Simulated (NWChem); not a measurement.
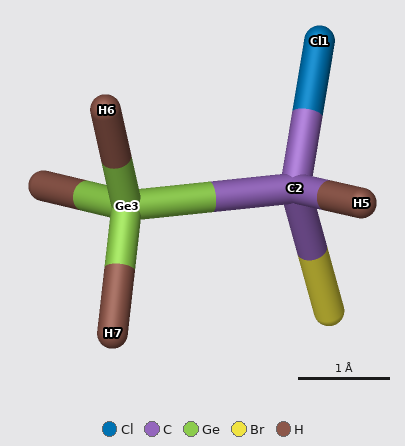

Figure 1. The structure (stick view, seen at a tilt; atoms are numbered from 1 in the order of the input). Sticks mark near contacts. Bond lengths as drawn: Br–C 1.94 Å, C–Cl 1.77 Å, C–Ge 1.98 Å, C–H 1.09 Å and Ge–H 1.53 to 1.54 Å.

## Run report: CH4BrClGe, energy and gradient calculation

System: CH4BrClGe, SMILES Cl[CH]([GeH3])Br.
Method: PBE0/def2-SVP, RKS (NWChem 7.3.0).

The geometry comes from this level: PBE0-D4/def2-TZVP.

Input file:
```python
from ase import Atoms
from ase.calculators.nwchem import NWChem

molecule = Atoms('ClCGeBrHHHH', positions=[
    [-2.051400, 0.936900, 0.061100],
    [-0.489200, 0.504400, -0.641900],
    [0.641900, -0.412800, 0.697400],
    [-0.694300, -0.627800, -2.207200],
    [-0.038700, 1.422100, -1.010500],
    [0.810900, 0.533600, 1.894900],
    [1.998100, -0.716500, 0.047400],
    [-0.085000, -1.696900, 1.103000],
])

calc = NWChem(
    label='ch4brclge',
    theory='dft',
    memory='2200 mb',
    basis='def2-SVP',
    basispar='spherical bse',
    dft={'xc': 'pbe0', 'mult': '1', 'grid': 'fine', 'convergence': 'energy 1e-08', 'iterations': '100', 'mulliken': None, 'print': 'low'},
)
molecule.calc = calc

forces = molecule.get_forces()
print(f"energy = {molecule.get_potential_energy():.6f} eV")
print("forces (eV/A):")
for s, f in zip(molecule.symbols, forces):
    print(f"{s:2s} {f[0]:10.5f} {f[1]:10.5f} {f[2]:10.5f}")
```

File ch4brclge.nwi:
```
title "ch4brclge"

permanent_dir ch4brclge

scratch_dir ch4brclge

start ch4brclge

geometry units angstrom nocenter noautosym noautoz
  Cl -2.0514000000000001e+00 9.3689999999999996e-01 6.1100000000000002e-02
  C  -4.8920000000000002e-01 5.0439999999999996e-01 -6.4190000000000003e-01
  Ge 6.4190000000000003e-01 -4.1280000000000000e-01 6.9740000000000002e-01
  Br -6.9430000000000003e-01 -6.2780000000000002e-01 -2.2071999999999998e+00
  H  -3.8699999999999998e-02 1.4220999999999999e+00 -1.0105000000000000e+00
  H  8.1089999999999995e-01 5.3359999999999996e-01 1.8949000000000000e+00
  H  1.9981000000000000e+00 -7.1650000000000003e-01 4.7399999999999998e-02
  H  -8.5000000000000006e-02 -1.6969000000000001e+00 1.1030000000000000e+00
end

memory 2200 mb

basis spherical bse noprint
   * library def2-SVP
end

dft
  xc pbe0
  mult 1
  grid fine
  convergence energy 1e-08
  iterations 100
  mulliken
  print low
end

task dft gradient
```

Hardware: 1 thread of AMD EPYC (Zen 5), 192 GiB of memory available, shared host.

Launched with:
```bash
export ASE_NWCHEM_COMMAND="nwchem PREFIX.nwi > PREFIX.nwo"
python run.py
```

What the program printed:
```
energy = -140148.007644 eV
forces (eV/A):
Cl   -0.17221    0.05199    0.11452
C    -0.02401   -0.29228    0.04901
Ge   -0.02797    0.03312   -0.02283
Br    0.00746   -0.05759   -0.08073
H     0.17555    0.29527   -0.10619
H     0.00864    0.01743    0.03744
H     0.04489   -0.01337   -0.00946
H    -0.01234   -0.03456    0.01820
```

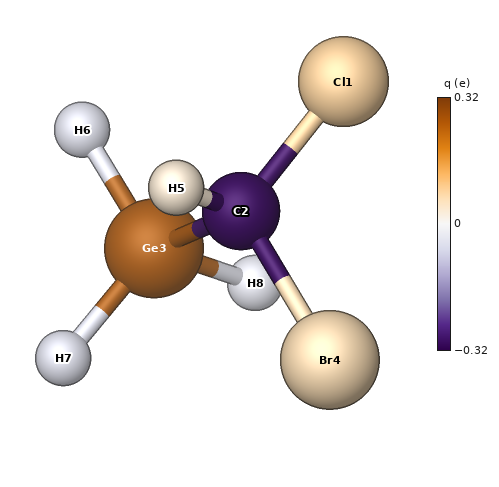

Figure 2. Löwdin charges, as the colour of each atom (ball-and-stick view, seen at a tilt; atoms are numbered from 1 in the order of the input). By element: Cl +0.08, C −0.30, Ge +0.27, Br +0.06 and H −0.05 to +0.03 e.

Summary:

| quantity | value |
| --- | --- |
| outcome | converged |
| total energy | −5150.344327 hartree |
| largest force | 0.360 eV/Å |
| wall time | 32 s |
| peak memory | 0.13 GiB |
